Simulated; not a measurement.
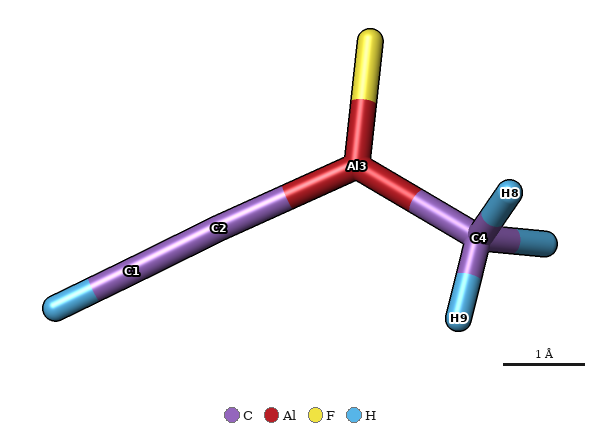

Fig. 1: The structure as given in the input (stick view, seen at a tilt; atoms are numbered from 1 in the order of the input). Sticks mark near contacts.

**Geometry relaxation of C₃H₄AlF (charge +1)**

C₃H₄AlF, charge +1, multiplicity 2, computed with B3LYP/def2-SVP, UKS.

The geometry comes from this level: PBE0-D4/def2-TZVP. Figures and captions count atoms from 1; the log counts them from 0 in places.

**The program's output**
```
The last accepted step is kept in runs//last_step.txt (removed where the run ends without a failure and the disk answers)
Functional definition: B3LYP
  name "B3LYP"
  parameter a0 = 0.2
  parameter ax = 0.72
  parameter ac = 0.81
  exchange = (1 - a0 - ax)*slater_x + ax*b88_x + a0*exact_x
  correlation = (1 - ac)*vwn_rpa_c + ac*lyp_c
1012 factors; integrals over basis functions are off by at most 3.0e-4 eV
mean field evaluation 1: about -12458.7410 eV, gradient 6.1e1 eV
mean field evaluation 2: about -12395.3278 eV, gradient 1.4e2 eV
mean field evaluation 4: about -12473.9387 eV, gradient 9.3e0 eV
mean field evaluation 8: about -12474.3907 eV, gradient 7.7e-1 eV
mean field evaluation 16: about -12474.4164 eV, gradient 1.4e-3 eV
mean field evaluation 32: about -12474.4164 eV, gradient 4.3e-5 eV
mean field -12474.41643841 eV, -458.4263486485 hartree, gradient 4.1e-6 eV, S^2 0.756958; 2 other end points of the search recorded, 0 dependent functions left out
the calculation of the forces begins
reference -12474.41669124 eV, -458.4263579398 hartree; 22, 21 occupied and 72, 73 virtual orbitals, 1012 factors
relax step   1: F+E_penalty+E_count = -12474.41643841 eV  Δ(F+E_penalty+E_count) = +0.000e0 eV  max|allowed force component| = 3.059e0 eV/Å  Δτ_max = 0.0000 Å  (67 SCF iters, accepted)
these checks for a lower state are left out or cut short: starts, cluster_reference, orbital_swaps, neighbouring_geometries, increment
1012 factors; integrals over basis functions are off by at most 3.5e-4 eV
mean field -12474.65896761 eV, -458.4352614321 hartree, gradient 1.3e-5 eV, S^2 0.758079; 0 other end points of the search recorded, 0 dependent functions left out
[... from here on the field's lines of each further geometry are left out, up to the last ...]
relax step   2: F+E_penalty+E_count = -12474.65896761 eV  Δ(F+E_penalty+E_count) = -2.425e-1 eV  max|allowed force component| = 7.414e-1 eV/Å  Δτ_max = 0.0792 Å  (45 SCF iters, accepted)
relax step   3: F+E_penalty+E_count = -12474.73181106 eV  Δ(F+E_penalty+E_count) = -7.284e-2 eV  max|allowed force component| = 7.682e-1 eV/Å  Δτ_max = 0.1060 Å  (47 SCF iters, accepted)
relax step   4: F+E_penalty+E_count = -12474.78450596 eV  Δ(F+E_penalty+E_count) = -5.269e-2 eV  max|allowed force component| = 8.635e-1 eV/Å  Δτ_max = 0.1487 Å  (44 SCF iters, accepted)
relax step   5: F+E_penalty+E_count = -12474.81057972 eV  Δ(F+E_penalty+E_count) = -2.607e-2 eV  max|allowed force component| = 7.200e-1 eV/Å  Δτ_max = 0.1768 Å  (44 SCF iters, accepted)
relax step   6: F+E_penalty+E_count = -12474.82583251 eV  Δ(F+E_penalty+E_count) = -1.525e-2 eV  max|allowed force component| = 3.727e-1 eV/Å  Δτ_max = 0.0680 Å  (40 SCF iters, accepted)
relax step   7: F+E_penalty+E_count = -12474.83257100 eV  Δ(F+E_penalty+E_count) = -6.738e-3 eV  max|allowed force component| = 1.833e-1 eV/Å  Δτ_max = 0.0426 Å  (41 SCF iters, accepted)
relax step   8: F+E_penalty+E_count = -12474.83483523 eV  Δ(F+E_penalty+E_count) = -2.264e-3 eV  max|allowed force component| = 1.745e-1 eV/Å  Δτ_max = 0.0296 Å  (40 SCF iters, accepted)
relax step   9: F+E_penalty+E_count = -12474.83597747 eV  Δ(F+E_penalty+E_count) = -1.142e-3 eV  max|allowed force component| = 7.819e-2 eV/Å  Δτ_max = 0.0247 Å  (40 SCF iters, accepted)
relax step  10: F+E_penalty+E_count = -12474.83636752 eV  Δ(F+E_penalty+E_count) = -3.901e-4 eV  max|allowed force component| = 1.709e-2 eV/Å  Δτ_max = 0.0063 Å  (32 SCF iters, accepted)
relax step  11: F+E_penalty+E_count = -12474.83640481 eV  Δ(F+E_penalty+E_count) = -3.729e-5 eV  max|allowed force component| = 1.519e-2 eV/Å  Δτ_max = 0.0051 Å  (32 SCF iters, accepted)
relax step  12: F+E_penalty+E_count = -12474.83640791 eV  Δ(F+E_penalty+E_count) = -3.095e-6 eV  max|allowed force component| = 1.053e-2 eV/Å  Δτ_max = 0.0026 Å  (27 SCF iters, accepted)
the calculation of the forces begins
reference -12474.83666187 eV, -458.4417915756 hartree; 22, 21 occupied and 72, 73 virtual orbitals, 1012 factors
relax step  13: F+E_penalty+E_count = -12474.83641444 eV  Δ(F+E_penalty+E_count) = -6.536e-6 eV  max|allowed force component| = 3.787e-3 eV/Å  Δτ_max = 0.0015 Å  (27 SCF iters, accepted)
1012 factors; integrals over basis functions are off by at most 2.8e-4 eV
mean field evaluation 128: about -12474.8364 eV, gradient 3.8e-5 eV
```

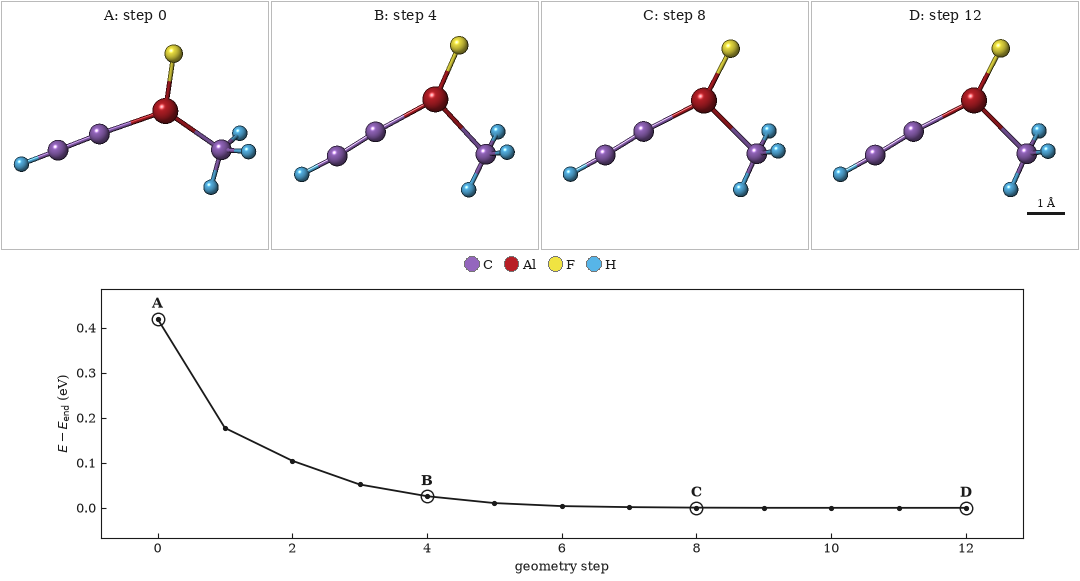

Fig. 2: Frames of the relaxation (ball-and-stick view, seen at a tilt) above the curves, on which the letters mark them (the first geometry is step 0 here and step 1 in the log).

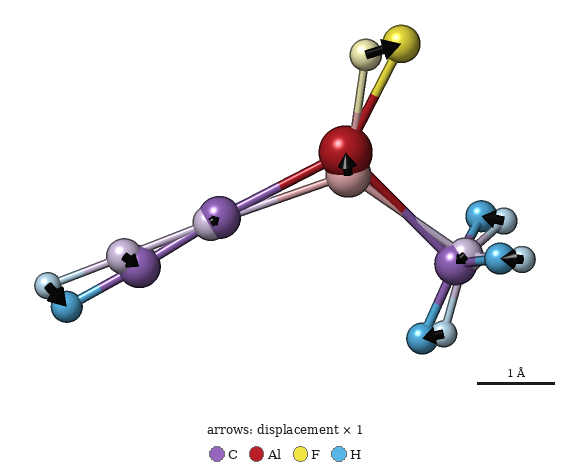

Fig. 3: Start (faint) and end (solid) with the displacements as black arrows, at true length (ball-and-stick view, seen at a tilt). The two geometries are laid on each other by the best rigid fit. The largest move after the best rigid fit is that of F5, 0.49 Å. By element the largest moves are F 0.49 Å, H 0.39 Å, Al 0.31 Å, C 0.25 Å. Distances before and after: Al3–C4 1.931 → 2.143 Å, C2–Al3 1.900 → 1.853 Å, C1–C2 1.210 → 1.228 Å, Al3–F5 1.650 → 1.634 Å. Among the angles that change: C2–Al3–F5 116.1° → 143.2°, C2–Al3–C4 124.6° → 105.9°, Al3–C4–H7 110.8° → 93.1°. The energy falls by 0.420 eV in 12 geometry steps. The largest force component goes from 3.1 to 0.0038 eV/Å. (Atoms are counted from 1 in the order of the input.)

```
mean field -12474.83641444 eV, -458.4417824830 hartree, gradient 3.8e-5 eV, S^2 0.756964; 3 other end points of the search recorded, 0 dependent functions left out
the calculation of the forces begins
reference -12474.83666187 eV, -458.4417915756 hartree; 22, 21 occupied and 72, 73 virtual orbitals, 1012 factors
Total energy: -12474.83666187 eV, -458.4417915756 hartree
Atom 0 at     0.108239     2.579084     0.461209 Å, force    -0.000322     0.003787     0.001257 eV/Å
Atom 1 at     0.327494     1.516225    -0.114151 Å, force     0.000454    -0.003194    -0.001390 eV/Å
Atom 2 at     0.578631    -0.152166    -0.879616 Å, force    -0.000242    -0.001008    -0.000392 eV/Å
Atom 3 at    -0.481422    -1.535659     0.367348 Å, force     0.000035    -0.002446    -0.000112 eV/Å
Atom 4 at     1.296280    -0.923702    -2.127884 Å, force    -0.000193    -0.000550     0.000054 eV/Å
Atom 5 at    -0.057715     3.538664     0.932902 Å, force    -0.000239     0.000065     0.000698 eV/Å
Atom 6 at    -1.140203    -1.864777    -0.455018 Å, force     0.001543     0.001015    -0.000000 eV/Å
Atom 7 at     0.422926    -2.136224     0.567913 Å, force    -0.000676     0.001654    -0.000694 eV/Å
Atom 8 at    -0.965630    -1.067645     1.230396 Å, force    -0.000361     0.000677     0.000580 eV/Å
Dipole moment:    -0.465931     0.039296     0.701049 e Å
```

**Trajectory as extended XYZ (Å, eV, eV/Å), 12 of the 13 frames kept, from step=1 to step=13**
```
9
Properties=species:S:1:pos:R:3:forces:R:3 step=1 energy=-12474.41644
C     0.2148    2.7699    0.3442   -0.3248   2.8111   1.1355
C     0.3055    1.6313   -0.0550    0.1075  -3.0591  -0.8720
Al    0.4066   -0.1783   -0.6266    0.7875  -0.0937  -1.1878
C    -0.4384   -1.6622    0.2741   -0.9838  -1.0404   1.2009
F     1.2862   -0.4603   -1.9934   -0.0696  -0.0080   0.1012
H     0.1392    3.7762    0.6904    0.0136   0.6914   0.1409
H    -1.1596   -2.1569   -0.3836   -0.1879   0.2554  -0.6871
H     0.2989   -2.4198    0.5557    0.7563   0.0888  -0.0859
H    -0.9646   -1.3461    1.1773   -0.0987   0.3544   0.2543
9
Properties=species:S:1:pos:R:3:forces:R:3 step=2 energy=-12474.65897
C     0.1959    2.7619    0.3702   -0.0934  -0.3598   0.0553
C     0.2993    1.5943   -0.0546   -0.0621   0.1827   0.1335
Al    0.4322   -0.2176   -0.6738    0.5337   0.2063  -0.7414
C    -0.4631   -1.6619    0.3107   -0.5513  -0.6091   0.6639
F     1.3058   -0.5230   -2.0376   -0.1121  -0.0302   0.1583
H     0.1179    3.7803    0.7230    0.0423   0.1863  -0.0194
H    -1.1676   -2.0999   -0.4232    0.0722   0.2093  -0.1092
H     0.3505   -2.3727    0.5544    0.1273   0.2014  -0.0777
H    -0.9823   -1.3076    1.2140    0.0435   0.0131  -0.0632
9
Properties=species:S:1:pos:R:3:forces:R:3 step=3 energy=-12474.73181
C     0.1664    2.7030    0.4004   -0.0121  -0.7682  -0.1600
C     0.3006    1.5507   -0.0666   -0.0666   0.4796   0.2104
Al    0.4781   -0.2419   -0.7474    0.2650   0.5774  -0.2591
C    -0.4842   -1.6270    0.3501   -0.1078  -0.2479   0.0920
F     1.3371   -0.5996   -2.1038   -0.1485  -0.1016   0.1963
H     0.0740    3.7200    0.7743    0.0447  -0.0972  -0.0892
H    -1.1692   -2.0124   -0.4355    0.0952   0.0767   0.1234
H     0.3818   -2.2895    0.5650   -0.1263   0.1151  -0.0179
H    -0.9960   -1.2495    1.2466    0.0565  -0.0340  -0.0959
9
Properties=species:S:1:pos:R:3:forces:R:3 step=4 energy=-12474.78451
C     0.1256    2.6117    0.4406    0.1084  -0.8635  -0.3619
C     0.3073    1.4971   -0.0893   -0.1207   0.7728   0.3590
Al    0.5402   -0.2266   -0.8378    0.1523   0.3353  -0.1463
C    -0.4886   -1.5615    0.3717    0.0459  -0.1783  -0.1080
F     1.3650   -0.7143   -2.1748   -0.2110  -0.0501   0.3001
H     0.0061    3.6128    0.8517    0.0221  -0.1870  -0.0765
H    -1.1738   -1.9286   -0.4223    0.1001   0.0665   0.1347
H     0.3898   -2.2061    0.5916   -0.1457   0.1116  -0.0226
H    -0.9831   -1.1307    1.2517    0.0484  -0.0072  -0.0784
9
Properties=species:S:1:pos:R:3:forces:R:3 step=5 energy=-12474.81058
C     0.0858    2.5276    0.4807    0.1809  -0.4941  -0.3827
C     0.3151    1.4626   -0.1075   -0.1357   0.7200   0.3731
Al    0.5920   -0.1908   -0.9042    0.3162  -0.2685  -0.5475
C    -0.4880   -1.5096    0.3829    0.0865   0.0995  -0.0861
F     1.3514   -0.8885   -2.2014   -0.3985   0.2821   0.6650
H    -0.0647    3.5054    0.9319   -0.0142  -0.1930  -0.0243
H    -1.1623   -1.8317   -0.4355    0.0836  -0.0425   0.1345
H     0.4187   -2.1112    0.5957   -0.1679   0.0032  -0.0263
H    -0.9593   -1.0100    1.2405    0.0491  -0.1067  -0.1059
9
Properties=species:S:1:pos:R:3:forces:R:3 step=6 energy=-12474.82583
C     0.1041    2.5794    0.4680    0.1058  -0.3439  -0.2414
C     0.3208    1.5091   -0.1103   -0.0869   0.3727   0.2023
Al    0.5712   -0.1664   -0.8852    0.1910  -0.1432  -0.2664
C    -0.4775   -1.5274    0.3629   -0.1270  -0.1035   0.1536
F     1.3306   -0.8830   -2.1587   -0.2215   0.1817   0.3471
H    -0.0430    3.5549    0.9198   -0.0089  -0.0991  -0.0083
H    -1.1572   -1.8842   -0.4344    0.0801   0.0586   0.0009
H     0.4092   -2.1514    0.5847   -0.0135   0.0751  -0.0625
H    -0.9697   -1.0771    1.2363    0.0809   0.0015  -0.1253
9
Properties=species:S:1:pos:R:3:forces:R:3 step=8 energy=-12474.83483
C     0.1088    2.5892    0.4626    0.0417  -0.1745  -0.1055
C     0.3351    1.5259   -0.1132   -0.0240   0.0869   0.0787
Al    0.5900   -0.1472   -0.8749   -0.0827   0.0608   0.0708
C    -0.4825   -1.5501    0.3666    0.0131   0.0507  -0.0181
F     1.2875   -0.9198   -2.1322    0.0334  -0.0250  -0.0287
H    -0.0630    3.5489    0.9319   -0.0003   0.0000   0.0035
H    -1.1448   -1.8773   -0.4546    0.0428   0.0076   0.0229
H     0.4169   -2.1561    0.5751   -0.0231   0.0107  -0.0223
H    -0.9594   -1.0599    1.2219   -0.0010  -0.0173  -0.0012
9
Properties=species:S:1:pos:R:3:forces:R:3 step=9 energy=-12474.83598
C     0.1077    2.5776    0.4605    0.0011   0.0395   0.0021
C     0.3271    1.5154   -0.1155   -0.0234   0.0642   0.0408
Al    0.5733   -0.1504   -0.8762    0.0437  -0.0782  -0.0562
C    -0.4822   -1.5373    0.3664   -0.0076   0.0015   0.0196
F     1.3002   -0.9219   -2.1192   -0.0047  -0.0052  -0.0061
H    -0.0566    3.5391    0.9294   -0.0015  -0.0093   0.0042
H    -1.1447   -1.8626   -0.4546   -0.0004   0.0008   0.0081
H     0.4237   -2.1383    0.5595   -0.0075   0.0019   0.0005
H    -0.9598   -1.0678    1.2330    0.0003  -0.0154  -0.0131
9
Properties=species:S:1:pos:R:3:forces:R:3 step=10 energy=-12474.83637
C     0.1079    2.5813    0.4611    0.0050   0.0171  -0.0064
C     0.3285    1.5187   -0.1143   -0.0059  -0.0156   0.0051
Al    0.5780   -0.1516   -0.8765    0.0094  -0.0044  -0.0146
C    -0.4820   -1.5384    0.3672    0.0007   0.0071   0.0039
F     1.2971   -0.9230   -2.1247   -0.0075   0.0055   0.0120
H    -0.0574    3.5427    0.9295   -0.0023  -0.0065   0.0043
H    -1.1425   -1.8635   -0.4554   -0.0003   0.0005   0.0021
H     0.4226   -2.1401    0.5629   -0.0020   0.0006   0.0011
H    -0.9637   -1.0724    1.2332    0.0028  -0.0043  -0.0075
9
Properties=species:S:1:pos:R:3:forces:R:3 step=11 energy=-12474.83641
C     0.1085    2.5805    0.4601   -0.0008  -0.0152   0.0007
C     0.3276    1.5169   -0.1143   -0.0008   0.0133   0.0031
Al    0.5788   -0.1516   -0.8790   -0.0005  -0.0022  -0.0002
C    -0.4815   -1.5359    0.3674    0.0003  -0.0028   0.0002
F     1.2960   -0.9255   -2.1262   -0.0002   0.0014   0.0005
H    -0.0584    3.5393    0.9331    0.0018   0.0018  -0.0035
H    -1.1404   -1.8629   -0.4556   -0.0002   0.0009   0.0000
H     0.4231   -2.1368    0.5657    0.0001   0.0012   0.0005
H    -0.9653   -1.0702    1.2319    0.0005   0.0018  -0.0011
9
Properties=species:S:1:pos:R:3:forces:R:3 step=12 energy=-12474.83641
C     0.1083    2.5789    0.4608    0.0007  -0.0105  -0.0026
C     0.3273    1.5156   -0.1141   -0.0008   0.0087   0.0028
Al    0.5787   -0.1527   -0.8798   -0.0017   0.0030   0.0030
C    -0.4818   -1.5356    0.3679    0.0064   0.0012  -0.0089
F     1.2967   -0.9238   -2.1280   -0.0005  -0.0022  -0.0001
H    -0.0579    3.5382    0.9329    0.0004   0.0013  -0.0005
H    -1.1402   -1.8633   -0.4554    0.0014  -0.0010   0.0044
H     0.4235   -2.1353    0.5674   -0.0048   0.0001   0.0009
H    -0.9659   -1.0682    1.2313   -0.0010  -0.0004   0.0009
9
Properties=species:S:1:pos:R:3:forces:R:3 step=13 energy=-12474.83641
C     0.1082    2.5791    0.4612   -0.0003   0.0038   0.0013
C     0.3275    1.5162   -0.1142    0.0005  -0.0032  -0.0014
Al    0.5786   -0.1522   -0.8796   -0.0002  -0.0010  -0.0004
C    -0.4814   -1.5357    0.3673    0.0000  -0.0024  -0.0001
F     1.2963   -0.9237   -2.1279   -0.0002  -0.0006   0.0001
H    -0.0577    3.5387    0.9329   -0.0002   0.0001   0.0007
H    -1.1402   -1.8648   -0.4550    0.0015   0.0010   0.0000
H     0.4229   -2.1362    0.5679   -0.0007   0.0017  -0.0007
H    -0.9656   -1.0676    1.2304   -0.0004   0.0007   0.0006
```

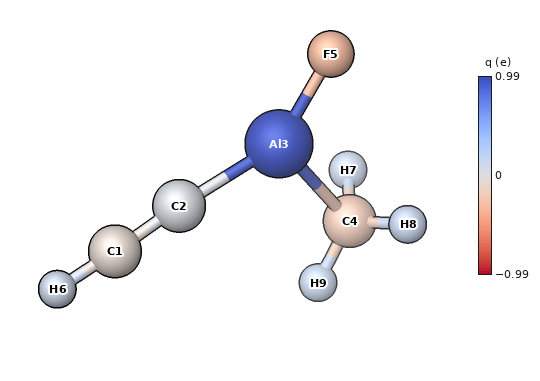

Fig. 4: Mulliken charges, as the colour of each atom (ball-and-stick view, seen at a tilt; atoms are numbered from 1 in the order of the input). By element: C −0.22 to +0.03, Al +0.94, F −0.30 and H +0.10 to +0.17 e.

This output came from the following input.

**The input**
```yaml
basis:
  gaussian:
    orbitals: def2-SVP
crystal:
  periodic: [false, false, false]
  atoms:
    - symbol: C
      position_ang: [0.214800, 2.769900, 0.344200]
    - symbol: C
      position_ang: [0.305500, 1.631300, -0.055000]
    - symbol: Al
      position_ang: [0.406600, -0.178300, -0.626600]
    - symbol: C
      position_ang: [-0.438400, -1.662200, 0.274100]
    - symbol: F
      position_ang: [1.286200, -0.460300, -1.993400]
    - symbol: H
      position_ang: [0.139200, 3.776200, 0.690400]
    - symbol: H
      position_ang: [-1.159600, -2.156900, -0.383600]
    - symbol: H
      position_ang: [0.298900, -2.419800, 0.555700]
    - symbol: H
      position_ang: [-0.964600, -1.346100, 1.177300]
total_charge: 1
magnetization:
  spin_polarized: true
  initial_magnetization: 1
hamiltonian:
  xc: {name: B3LYP}
relax: {}
```

Command:
```bash
dft run run.yaml --threads 1 --pin off --max-ram 3480MiB --events-out events.jsonl --progress --plain --runs-dir runs
```

**Summary**

| quantity | value |
| --- | --- |
| outcome | converged |
| total energy | −458.441792 hartree |
| basis functions | 94 |
| largest force | 0.004 eV/Å |
| ⟨S²⟩ | 0.757 |
| SCF solution under orbital rotations | stable |
| hardware | 1 thread of Intel Xeon @ 2.90GHz (Ice Lake), 32 GiB of memory available, shared host |
| wall time | 81 s |
| peak memory | 0.27 GiB |
